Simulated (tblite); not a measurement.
## Geometry relaxation, with input and output: C₅H₉AlFN (part 1 of 2)

C₅H₉AlFN, computed with GFN2-xTB geometry optimisation, gas phase (tblite 0.8.0).

It belongs to a series of runs on one base structure; here: constitutional isomer.

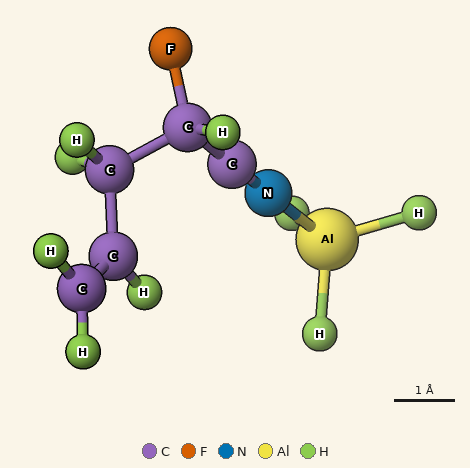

Fig. 1: The input geometry (ball-and-stick view, seen at a tilt). Sticks mark near contacts. Bond lengths as drawn: Al–H 1.59 to 1.61 Å, Al–N 1.89 Å, C–C 1.32 to 1.49 Å, C–F 1.37 Å, C–H 1.08 to 1.14 Å and C–N 1.16 Å.

The input:
```
{"job": {"kind": "relax", "xc": "GFN2-xTB", "basis": "xTB"}, "charge": 0, "multiplicity": 1}
C     -2.999700     0.764200     0.240800
C     -1.784000     0.294000     0.059200
C     -1.089100     0.387900    -1.236700
C      0.182600     1.166800    -1.246400
F      0.653800     1.135700    -2.533500
C      1.098100     0.509000    -0.304100
N      1.828400     0.014400     0.448100
Al     3.026600    -0.809600     1.659900
H     -3.545000     0.715600     1.175500
H     -3.534000     1.243300    -0.590100
H     -1.220900    -0.197800     0.873600
H     -1.770100     0.925000    -1.972900
H     -0.936900    -0.606600    -1.675700
H      0.037000     2.212600    -0.938400
H      2.207600    -1.121700     2.990000
H      3.595200    -2.166100     1.060000
H      4.243200     0.195000     1.980700
```

The first line tells a small driver script what to run in tblite; the rest is the geometry in Å.

Run on 1 CPU thread, shared host.

Command:
```bash
OMP_NUM_THREADS=1 python <driver script> task.json out
```

What the program printed:
```
step      E/eV     max force
  0    -651.42772    2.735
  1    -651.61663    3.696
  2    -651.63548    4.647
  3    -651.81139    0.978
  4    -651.85728    0.594
  5    -651.88888    0.868
  6    -651.90462    0.347
  7    -651.91625    0.356
  8    -651.92633    0.389
  9    -651.93409    0.224
 10    -651.94018    0.198
 11    -651.94679    0.238
 12    -651.95577    0.377
 13    -651.96543    0.328
 14    -651.97280    0.177
 15    -651.97671    0.136
 16    -651.97879    0.160
 17    -651.97998    0.093
 18    -651.98071    0.058
 19    -651.98131    0.071
 20    -651.98193    0.103
 21    -651.98254    0.080
 22    -651.98301    0.056
 23    -651.98330    0.037
 24    -651.98354    0.049
 25    -651.98383    0.055
 26    -651.98423    0.060
 27    -651.98474    0.066
 28    -651.98528    0.063
 29    -651.98575    0.061
 30    -651.98609    0.041
 31    -651.98636    0.044
 32    -651.98663    0.043
 33    -651.98692    0.042
 34    -651.98722    0.041
 35    -651.98749    0.040
 36    -651.98778    0.040
 37    -651.98818    0.054
 38    -651.98880    0.079
 39    -651.98967    0.087
 40    -651.99068    0.078
 41    -651.99173    0.086
 42    -651.99284    0.095
 43    -651.99416    0.096
 44    -651.99558    0.092
 45    -651.99684    0.083
 46    -651.99802    0.111
 47    -651.99925    0.143
 48    -652.00051    0.097
 49    -652.00165    0.085
 50    -652.00288    0.098
 51    -652.00425    0.150
 52    -652.00557    0.124
 53    -652.00655    0.083
 54    -652.00747    0.066
 55    -652.00832    0.066
 56    -652.00944    0.088
 57    -652.01060    0.092
 58    -652.01162    0.105
 59    -652.01244    0.080
 60    -652.01324    0.057
 61    -652.01391    0.051
 62    -652.01446    0.045
 63    -652.01485    0.042
 64    -652.01523    0.043
 65    -652.01569    0.053
 66    -652.01614    0.042
 67    -652.01649    0.045
 68    -652.01682    0.054
 69    -652.01722    0.062
 70    -652.01771    0.058
 71    -652.01818    0.063
 72    -652.01852    0.062
 73    -652.01875    0.047
 74    -652.01897    0.041
 75    -652.01919    0.040
 76    -652.01944    0.045
 77    -652.01975    0.053
 78    -652.02016    0.068
 79    -652.02058    0.047
 80    -652.02088    0.040
 81    -652.02110    0.040
 82    -652.02134    0.045
 83    -652.02172    0.087
 84    -652.02227    0.113
 85    -652.02289    0.097
 86    -652.02353    0.067
 87    -652.02431    0.076
 88    -652.02532    0.126
 89    -652.02661    0.207
 90    -652.02804    0.165
 91    -652.02940    0.129
 92    -652.03090    0.107
 93    -652.03242    0.102
 94    -652.03365    0.139
 95    -652.03456    0.105
 96    -652.03519    0.082
 97    -652.03581    0.083
 98    -652.03647    0.096
 99    -652.03733    0.081
100    -652.03773    0.061
101    -652.03815    0.061
102    -652.03854    0.072
103    -652.03901    0.052
104    -652.03946    0.055
105    -652.03978    0.046
106    -652.03997    0.035
107    -652.04012    0.052
108    -652.04031    0.042
109    -652.04058    0.040
110    -652.04086    0.042
111    -652.04099    0.028
112    -652.04107    0.032
113    -652.04117    0.026
114    -652.04137    0.032
115    -652.04156    0.034
116    -652.04173    0.028
117    -652.04184    0.028
118    -652.04192    0.033
119    -652.04196    0.019
120    -652.04199    0.009
```

Trajectory as extended XYZ (Å, eV, eV/Å), 29 of the 121 frames kept, from step=0 to step=120:
```
17
Properties=species:S:1:pos:R:3:forces:R:3 step=0 energy=-651.42772
C    -2.9997    0.7642    0.2408   -0.6220   0.3560  -0.1810
C    -1.7840    0.2940    0.0592    0.2150  -0.3040   1.1800
C    -1.0891    0.3879   -1.2367   -1.9960   0.0160  -1.6790
C     0.1826    1.1668   -1.2464    1.0200  -0.3650   0.5270
F     0.6538    1.1357   -2.5335    0.4180   0.2510   0.1630
C     1.0981    0.5090   -0.3041    0.9030   0.1150   0.2230
N     1.8284    0.0144    0.4481   -1.3040   0.6970  -1.1990
Al    3.0266   -0.8096    1.6599    1.7880  -1.0490   1.7840
H    -3.5450    0.7156    1.1755    0.2420  -0.0850  -0.2040
H    -3.5340    1.2433   -0.5901    0.2330  -0.2360   0.4720
H    -1.2209   -0.1978    0.8736   -0.4030   0.3020  -0.4430
H    -1.7701    0.9250   -1.9729    0.5280  -0.5200   0.6460
H    -0.9369   -0.6066   -1.6757    0.2300   0.0260   0.1830
H     0.0370    2.2126   -0.9384    0.1280   0.0120  -0.0760
H     2.2076   -1.1217    2.9900   -0.4310   0.3250  -0.4900
H     3.5952   -2.1661    1.0600   -0.4140   0.2970  -0.4480
H     4.2432    0.1950    1.9807   -0.5370   0.1620  -0.4570
17
Properties=species:S:1:pos:R:3:forces:R:3 step=4 energy=-651.85728
C    -3.0153    0.7721    0.2462    0.5130  -0.1720  -0.1030
C    -1.7909    0.2946    0.0725   -0.5250   0.1480   0.1150
C    -1.1357    0.3796   -1.2604    0.1080   0.0980  -0.2970
C     0.1905    1.1532   -1.2408    0.0640  -0.0530   0.0280
F     0.6864    1.1518   -2.5217    0.2190   0.1010   0.0780
C     1.1212    0.5318   -0.3209   -0.1460   0.2000  -0.2810
N     1.8084    0.0185    0.4334    0.3830  -0.2760   0.3600
Al    3.1213   -0.8666    1.7577    0.2420  -0.2140   0.3170
H    -3.5378    0.7120    1.1733   -0.1150  -0.0270   0.2910
H    -3.5297    1.2368   -0.5747   -0.1500   0.0680  -0.0210
H    -1.2336   -0.1894    0.8639   -0.0630   0.0380  -0.0220
H    -1.7732    0.9173   -1.9689   -0.0750  -0.1360   0.0230
H    -0.9281   -0.6124   -1.6698   -0.0180  -0.0710   0.0560
H     0.0470    2.2055   -0.9433    0.0180  -0.0550  -0.0230
H     2.1752   -1.1015    2.9648   -0.3420   0.1260  -0.0230
H     3.5716   -2.1541    1.0265   -0.0990  -0.0710  -0.3330
H     4.2156    0.2124    1.9524   -0.0150   0.2960  -0.1650
17
Properties=species:S:1:pos:R:3:forces:R:3 step=9 energy=-651.93409
C    -3.0206    0.7738    0.2534    0.0410  -0.0150  -0.0120
C    -1.8025    0.2996    0.0614   -0.0640   0.0960  -0.0070
C    -1.1275    0.3807   -1.2769    0.0060  -0.0860   0.1630
C     0.2119    1.1457   -1.2360   -0.1330  -0.0450   0.0100
F     0.7364    1.1720   -2.5074    0.1250  -0.0140   0.1170
C     1.1421    0.5213   -0.3082    0.1370  -0.1040   0.1430
N     1.8365    0.0044    0.4452   -0.0510   0.0550  -0.1150
Al    3.1592   -0.9004    1.8048   -0.0910   0.1310  -0.1470
H    -3.5374    0.7079    1.1971    0.0980  -0.0160  -0.0730
H    -3.5549    1.2430   -0.5590   -0.0620   0.0020   0.0990
H    -1.2476   -0.1808    0.8561   -0.0010   0.0100  -0.0270
H    -1.7873    0.8940   -1.9779    0.0800   0.0150  -0.0880
H    -0.9320   -0.6249   -1.6594    0.0330  -0.0150   0.0070
H     0.0501    2.1969   -0.9432    0.0720  -0.0740   0.0640
H     2.1058   -1.0752    2.9593   -0.0160   0.0440  -0.0910
H     3.5509   -2.1658    0.9614   -0.0570   0.0790  -0.0030
H     4.2099    0.2695    1.9194   -0.1180  -0.0640  -0.0400
17
Properties=species:S:1:pos:R:3:forces:R:3 step=13 energy=-651.96543
C    -3.0250    0.7775    0.2528   -0.0520   0.0590   0.0280
C    -1.8071    0.3171    0.0549    0.0850  -0.1310  -0.0150
C    -1.1195    0.3686   -1.2712    0.0330   0.0650  -0.2400
C     0.2207    1.1243   -1.2130    0.1270   0.0040   0.0650
F     0.7970    1.1734   -2.4626   -0.0430  -0.0980   0.0360
C     1.1512    0.4976   -0.2841   -0.2300   0.1500  -0.1800
N     1.8728   -0.0067    0.4463    0.0880  -0.0900   0.0850
Al    3.1251   -0.8725    1.7640    0.0310  -0.1130   0.1000
H    -3.5118    0.6996    1.2036   -0.0480  -0.0210   0.1730
H    -3.5962    1.2522   -0.5251   -0.0010   0.0270  -0.1000
H    -1.2560   -0.1715    0.8461    0.0170   0.0230   0.0610
H    -1.7592    0.8733   -2.0006    0.0770   0.0330   0.0010
H    -0.9271   -0.6394   -1.6457    0.0430  -0.0780   0.0620
H     0.0683    2.1735   -0.9167   -0.0060  -0.0070   0.1200
H     2.0592   -1.0458    2.9297    0.0590   0.0610  -0.2010
H     3.5227   -2.1501    0.9218   -0.0850   0.1520   0.0440
H     4.1779    0.2903    1.8898   -0.0950  -0.0360  -0.0400
17
Properties=species:S:1:pos:R:3:forces:R:3 step=17 energy=-651.97998
C    -3.0268    0.7822    0.2576    0.0250  -0.0240   0.0100
C    -1.8097    0.3149    0.0474   -0.0270   0.0070  -0.0060
C    -1.1125    0.3645   -1.2808   -0.0090  -0.0150   0.0680
C     0.2285    1.1183   -1.2011   -0.0340   0.0140  -0.0040
F     0.8202    1.1630   -2.4424   -0.0410  -0.0100  -0.0310
C     1.1480    0.4918   -0.2745    0.0370  -0.0490   0.0700
N     1.8837   -0.0138    0.4428   -0.0440  -0.0120  -0.0160
Al    3.1187   -0.8733    1.7605    0.0090   0.0340  -0.0240
H    -3.5023    0.6950    1.2199    0.0250   0.0250  -0.0290
H    -3.6091    1.2561   -0.5180    0.0680  -0.0330   0.0170
H    -1.2575   -0.1636    0.8468    0.0050   0.0190  -0.0250
H    -1.7392    0.8720   -2.0163    0.0300   0.0030  -0.0290
H    -0.9179   -0.6531   -1.6335    0.0290   0.0270   0.0020
H     0.0754    2.1632   -0.8898   -0.0210   0.0160   0.0230
H     2.0436   -1.0250    2.8910   -0.0540   0.0080  -0.0130
H     3.4990   -2.1256    0.9089   -0.0090  -0.0320  -0.0170
H     4.1510    0.2950    1.8715    0.0110   0.0220   0.0050
17
Properties=species:S:1:pos:R:3:forces:R:3 step=21 energy=-651.98254
C    -3.0242    0.7800    0.2604   -0.0020   0.0130  -0.0100
C    -1.8099    0.3130    0.0463    0.0460  -0.0030   0.0280
C    -1.1114    0.3638   -1.2774    0.0080   0.0050  -0.0410
C     0.2273    1.1190   -1.1958    0.0060  -0.0100   0.0290
F     0.8129    1.1583   -2.4414   -0.0250   0.0260   0.0430
C     1.1452    0.4874   -0.2681   -0.0300   0.0410  -0.0620
N     1.8815   -0.0226    0.4444   -0.0080  -0.0310   0.0160
Al    3.1174   -0.8684    1.7549   -0.0120  -0.0180   0.0050
H    -3.4972    0.6992    1.2221   -0.0090   0.0090   0.0260
H    -3.5996    1.2517   -0.5175   -0.0260   0.0140  -0.0400
H    -1.2545   -0.1594    0.8443    0.0410  -0.0290   0.0310
H    -1.7276    0.8709   -2.0233   -0.0070  -0.0160   0.0160
H    -0.9092   -0.6515   -1.6298    0.0160  -0.0110  -0.0030
H     0.0725    2.1633   -0.8798    0.0090  -0.0140  -0.0190
H     2.0291   -1.0181    2.8781   -0.0220   0.0160  -0.0230
H     3.4919   -2.1264    0.9035    0.0020  -0.0010   0.0020
H     4.1487    0.3014    1.8691    0.0110   0.0100   0.0030
17
Properties=species:S:1:pos:R:3:forces:R:3 step=26 energy=-651.98423
C    -3.0191    0.7812    0.2606    0.0190  -0.0100   0.0080
C    -1.8037    0.3108    0.0521   -0.0090  -0.0090  -0.0160
C    -1.1090    0.3605   -1.2759    0.0010  -0.0090   0.0290
C     0.2253    1.1212   -1.1915   -0.0090   0.0100  -0.0260
F     0.8045    1.1656   -2.4383    0.0310   0.0260  -0.0260
C     1.1442    0.4877   -0.2695    0.0040  -0.0050   0.0050
N     1.8714   -0.0341    0.4441   -0.0030  -0.0080  -0.0120
Al    3.1138   -0.8688    1.7523    0.0160   0.0300  -0.0090
H    -3.4946    0.7069    1.2236    0.0120   0.0150  -0.0300
H    -3.5947    1.2485   -0.5239    0.0380  -0.0260   0.0380
H    -1.2425   -0.1628    0.8489   -0.0340   0.0280  -0.0220
H    -1.7262    0.8660   -2.0221   -0.0100  -0.0250   0.0290
H    -0.8995   -0.6537   -1.6290   -0.0040   0.0060   0.0120
H     0.0703    2.1648   -0.8767   -0.0110   0.0070   0.0140
H     2.0134   -1.0093    2.8634   -0.0210   0.0080  -0.0020
H     3.4898   -2.1277    0.9026    0.0090   0.0000   0.0090
H     4.1497    0.3047    1.8697   -0.0280  -0.0390   0.0000
17
Properties=species:S:1:pos:R:3:forces:R:3 step=30 energy=-651.98609
C    -3.0077    0.7821    0.2624   -0.0090  -0.0200   0.0020
C    -1.7951    0.3049    0.0568    0.0160   0.0130  -0.0040
C    -1.1028    0.3531   -1.2708    0.0060   0.0140  -0.0300
C     0.2251    1.1280   -1.1919    0.0020  -0.0030   0.0050
F     0.8041    1.1863   -2.4392   -0.0070   0.0090   0.0200
C     1.1425    0.4875   -0.2725   -0.0070   0.0150  -0.0340
N     1.8578   -0.0528    0.4393    0.0130   0.0100  -0.0310
Al    3.1066   -0.8657    1.7458   -0.0220  -0.0160   0.0030
H    -3.4884    0.7210    1.2217    0.0110  -0.0120   0.0380
H    -3.5827    1.2396   -0.5259    0.0170   0.0150  -0.0180
H    -1.2327   -0.1624    0.8541   -0.0170   0.0050   0.0250
H    -1.7308    0.8508   -2.0118   -0.0050  -0.0040  -0.0220
H    -0.8871   -0.6594   -1.6241    0.0090   0.0000   0.0180
H     0.0639    2.1686   -0.8683   -0.0140  -0.0200   0.0010
H     1.9861   -0.9923    2.8396   -0.0110   0.0040   0.0130
H     3.4901   -2.1269    0.9048    0.0150  -0.0090   0.0090
H     4.1440    0.2991    1.8700    0.0030   0.0000   0.0040
17
Properties=species:S:1:pos:R:3:forces:R:3 step=34 energy=-651.98722
C    -3.0029    0.7785    0.2641    0.0050   0.0300   0.0010
C    -1.7887    0.3050    0.0591   -0.0190  -0.0020   0.0150
C    -1.0996    0.3509   -1.2716   -0.0200  -0.0190   0.0300
C     0.2235    1.1320   -1.1934   -0.0180   0.0110  -0.0100
F     0.8038    1.2013   -2.4382   -0.0110   0.0110  -0.0290
C     1.1422    0.4891   -0.2803    0.0200  -0.0170   0.0200
N     1.8548   -0.0599    0.4275    0.0300   0.0050  -0.0250
Al    3.0978   -0.8669    1.7430    0.0040  -0.0030   0.0080
H    -3.4807    0.7253    1.2269    0.0150  -0.0170  -0.0240
H    -3.5711    1.2374   -0.5289   -0.0160   0.0020   0.0160
H    -1.2321   -0.1600    0.8619    0.0230   0.0010  -0.0090
H    -1.7347    0.8410   -2.0117    0.0180  -0.0060  -0.0200
H    -0.8785   -0.6626   -1.6173    0.0030  -0.0070  -0.0050
H     0.0558    2.1678   -0.8628   -0.0140   0.0260   0.0080
H     1.9682   -0.9824    2.8309   -0.0060  -0.0020   0.0000
H     3.4947   -2.1293    0.9094   -0.0020  -0.0110   0.0160
H     4.1405    0.2943    1.8717   -0.0120  -0.0030   0.0050
17
Properties=species:S:1:pos:R:3:forces:R:3 step=39 energy=-651.98967
C    -2.9886    0.7864    0.2695   -0.0030  -0.0450   0.0060
C    -1.7789    0.3030    0.0668    0.0310   0.0060  -0.0530
C    -1.0952    0.3394   -1.2665    0.0600   0.0210  -0.0590
C     0.2154    1.1443   -1.1938    0.0380  -0.0140   0.0330
F     0.7887    1.2403   -2.4421   -0.0540   0.0010   0.0480
C     1.1462    0.4909   -0.2964    0.0220   0.0440  -0.0320
N     1.8714   -0.0746    0.3855    0.0000   0.0160  -0.0280
Al    3.0801   -0.8713    1.7406   -0.0100  -0.0140  -0.0040
H    -3.4595    0.7265    1.2327   -0.0550   0.0380   0.0410
H    -3.5592    1.2368   -0.5258   -0.0220   0.0130   0.0210
H    -1.2170   -0.1531    0.8720   -0.0060   0.0010  -0.0350
H    -1.7290    0.8113   -2.0208   -0.0160  -0.0130   0.0420
H    -0.8576   -0.6742   -1.6013    0.0020  -0.0090   0.0120
H     0.0309    2.1738   -0.8461    0.0180  -0.0460  -0.0150
H     1.9219   -0.9604    2.8068    0.0090  -0.0100  -0.0300
H     3.5006   -2.1416    0.9307   -0.0210  -0.0180   0.0350
H     4.1229    0.2840    1.8784    0.0070   0.0280   0.0180
17
Properties=species:S:1:pos:R:3:forces:R:3 step=43 energy=-651.99416
C    -2.9661    0.7896    0.2807   -0.0530  -0.0300   0.0030
C    -1.7593    0.3014    0.0682   -0.0560  -0.0030   0.0530
C    -1.0762    0.3205   -1.2648   -0.0720  -0.0290   0.0560
C     0.2075    1.1623   -1.1893   -0.0150   0.0000  -0.0580
F     0.7504    1.3091   -2.4425    0.0520   0.0100  -0.0760
C     1.1651    0.5039   -0.3297    0.0810  -0.0260   0.0150
N     1.9060   -0.0948    0.3057    0.0160   0.0270   0.0120
Al    3.0488   -0.8790    1.7340    0.0000   0.0250  -0.0220
H    -3.4358    0.7391    1.2478    0.0310   0.0320  -0.0110
H    -3.5475    1.2382   -0.5089    0.0090  -0.0150   0.0040
H    -1.1904   -0.1414    0.8750    0.0000  -0.0320  -0.0020
H    -1.7219    0.7578   -2.0268   -0.0200   0.0420  -0.0200
H    -0.8201   -0.6969   -1.5719    0.0380   0.0090  -0.0070
H    -0.0063    2.1751   -0.8182    0.0180   0.0110   0.0460
H     1.8452   -0.9271    2.7546    0.0020  -0.0190  -0.0500
H     3.5022   -2.1699    0.9802   -0.0330  -0.0310   0.0390
H     4.0913    0.2736    1.8959    0.0030   0.0300   0.0180
17
Properties=species:S:1:pos:R:3:forces:R:3 step=47 energy=-651.99925
C    -2.9595    0.7842    0.2916    0.0450   0.0460   0.0020
C    -1.7533    0.2967    0.0751    0.0300  -0.0410  -0.0130
C    -1.0691    0.3036   -1.2583    0.0470   0.0560  -0.0250
C     0.2035    1.1731   -1.1913    0.0250  -0.0100   0.0280
F     0.7231    1.3625   -2.4511   -0.0260  -0.0040   0.0310
C     1.1940    0.5147   -0.3628   -0.1010   0.0030  -0.1010
N     1.9448   -0.1019    0.2428    0.0630   0.0280   0.0300
Al    3.0246   -0.8782    1.7216    0.0300   0.0100   0.0060
H    -3.4145    0.7587    1.2651   -0.0020  -0.0170   0.0300
H    -3.5424    1.2369   -0.4930   -0.0160  -0.0340  -0.0410
H    -1.1699   -0.1403    0.8744   -0.0490  -0.0310   0.0560
H    -1.7151    0.7233   -2.0334    0.0130  -0.0170   0.0400
H    -0.7815   -0.7119   -1.5477   -0.0470   0.0410  -0.0070
H    -0.0267    2.1703   -0.7840    0.0420  -0.0230  -0.0230
H     1.7839   -0.9056    2.6913   -0.0440  -0.0020  -0.0230
H     3.4882   -2.2006    1.0348   -0.0090  -0.0150   0.0160
H     4.0630    0.2758    1.9150   -0.0020   0.0090  -0.0050
17
Properties=species:S:1:pos:R:3:forces:R:3 step=51 energy=-652.00425
C    -2.9439    0.7889    0.3019    0.0110  -0.0200   0.0000
C    -1.7431    0.2863    0.0830    0.0180   0.0600   0.0180
C    -1.0573    0.2960   -1.2515   -0.0230  -0.0420   0.0190
C     0.2019    1.1826   -1.1939   -0.0130  -0.0030  -0.0090
F     0.6962    1.4133   -2.4570   -0.0490  -0.0180   0.0070
C     1.2121    0.5148   -0.4039    0.1040  -0.0550   0.0930
N     1.9846   -0.0937    0.1848   -0.0290   0.0650  -0.0440
Al    3.0063   -0.8760    1.7117   -0.0600  -0.0340   0.0160
H    -3.3917    0.7727    1.2816    0.0120  -0.0200  -0.0570
H    -3.5368    1.2254   -0.4874    0.0470  -0.0190   0.0290
H    -1.1646   -0.1481    0.8889   -0.0330  -0.0040  -0.0040
H    -1.7114    0.6913   -2.0301   -0.0180   0.0440   0.0150
H    -0.7571   -0.7168   -1.5297   -0.0210  -0.0280  -0.0340
H    -0.0347    2.1643   -0.7578    0.0440   0.0180  -0.0010
H     1.7184   -0.8863    2.6282   -0.0070   0.0180  -0.0460
H     3.4758   -2.2313    1.0897    0.0050   0.0390   0.0100
H     4.0383    0.2781    1.9317    0.0110   0.0000  -0.0130
17
Properties=species:S:1:pos:R:3:forces:R:3 step=56 energy=-652.00944
C    -2.9235    0.7868    0.3128   -0.0060  -0.0200  -0.0030
C    -1.7252    0.2809    0.0976    0.0020  -0.0570  -0.0140
C    -1.0462    0.2800   -1.2383    0.0390   0.0470  -0.0240
C     0.2023    1.1856   -1.1902    0.0320  -0.0140   0.0250
F     0.6492    1.4588   -2.4617    0.0040  -0.0380   0.0050
C     1.2442    0.5170   -0.4398   -0.0250   0.0540  -0.0650
N     2.0420   -0.0812    0.1233    0.0420  -0.0240   0.0100
Al    2.9705   -0.8724    1.6995    0.0090   0.0120  -0.0120
H    -3.3645    0.7847    1.2919   -0.0540  -0.0280   0.0470
H    -3.5186    1.2088   -0.4787    0.0000   0.0560  -0.0390
H    -1.1601   -0.1603    0.9069    0.0610   0.0110   0.0170
H    -1.7057    0.6713   -2.0166   -0.0040   0.0100   0.0450
H    -0.7351   -0.7301   -1.5191   -0.0400   0.0160   0.0070
H    -0.0231    2.1558   -0.7197   -0.0190  -0.0310  -0.0190
H     1.6292   -0.8524    2.5222   -0.0660   0.0240   0.0290
H     3.4540   -2.2501    1.1566    0.0270  -0.0020  -0.0150
H     4.0035    0.2784    1.9432   -0.0030  -0.0170   0.0050
```

Timing: the GFN2-xTB geometry optimisation behind this (17 atoms in its input) took 2.5 s on one thread of Intel Xeon at 2.5 GHz, with a peak memory of 0.18 GiB. The machine was shared, so the time is rough.
